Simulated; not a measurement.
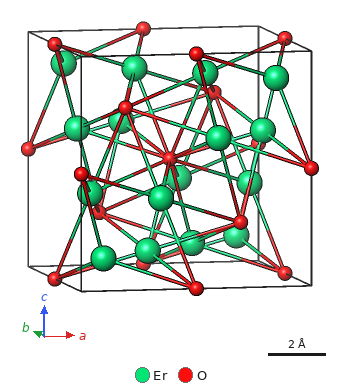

This is the input geometry for a relaxation of solid Er$_{2}$O (a generated structure, set up in Fd-3m). The picture is a ball-and-stick view of the conventional cell (4 times the calculation's cell), seen slightly off an axis. Lengths and directions refer to the drawn axes.

Computed with an electronic-structure code, DFT PBE, scalar-relativistic, plane waves, PAW; 4f electrons in the core of a trivalent norm-conserving potential.

The input:
```yaml
crystal:
  lattice:
    - [0.0, 4.1619708568, 4.1619708568]
    - [4.1619708568, 0.0, 4.1619708568]
    - [4.1619708568, 4.1619708568, 0.0]
  atoms:
    - { symbol: Er, position: [0.125, 0.125, 0.125] }
    - { symbol: Er, position: [0.625, 0.125, 0.125] }
    - { symbol: Er, position: [0.125, 0.125, 0.625] }
    - { symbol: Er, position: [0.125, 0.625, 0.125] }
    - { symbol: O, position: [0.5, 0.5, 0.5] }
    - { symbol: O, position: [0.75, 0.75, 0.75] }
basis:
  ecutwfc: 770
kpoints:
  mp_grid: { grid: [8, 8, 8] }
hamiltonian:
  xc: pbe
  pseudopotentials:
    kind: paw
    paw: { Er: "pseudopotentials/pbe/nc/lanthanide_3plus/Er.nc.paw" }
scf:
  occupations: { method: gaussian, width: 0.1 }
output:
  forces: true
  stress: true
  eigenvalues: true
  write_density: true
  write_potential: true
  elf: true
  volumetric_format: npy
relax:
  adjacent_minimum: "off"
  f_tol: 0.01
  max_steps: 80
  cell: { stress_tol: 0.05 }
```

Launched with:
```bash
dft run input.yaml --threads 1 --pin off --max-ram 2560MiB --backend cpu --events-out ev --progress --plain --runs-dir out
```

Q: Where does the relaxation end?

A: After 2 accepted moves (3 points after the start) the energy has fallen by 4.2 meV per cell of the calculation. All forces vanish by symmetry, so only the cell relaxes. Pressure: 0.48 GPa at the start and 0.00 GPa at the end. The SCF was repeated once at an unchanged geometry on a basis and grid sized afresh for the cell, which shifted the energy by 0.2 meV per cell of the calculation at most. The atoms keep their places relative to the cell (all moves are under 0.005 Å). Cell: a = b = c 8.324 → 8.378 Å (+0.7 %). Volume +2.0 %. Some distances before and after: Er1–O5 3.451 → 3.473 Å, Er1–Er2 2.943 → 2.962 Å. The space group stays Fd-3m (No. 227). The run took 110 s on 1 thread of Intel(R) Xeon(R) Processor @ 2.70GHz, with other jobs on the host, peak memory 0.65 GiB.

Final geometry:

```
Er O
1.0
     0.00000    4.18906    4.18906
     4.18906    0.00000    4.18906
     4.18906    4.18906    0.00000
Er O
4 2
Direct
  0.12500 0.12500 0.12500
  0.62500 0.12500 0.12500
  0.12500 0.12500 0.62500
  0.12500 0.62500 0.12500
  0.50000 0.50000 0.50000
  0.75000 0.75000 0.75000
```
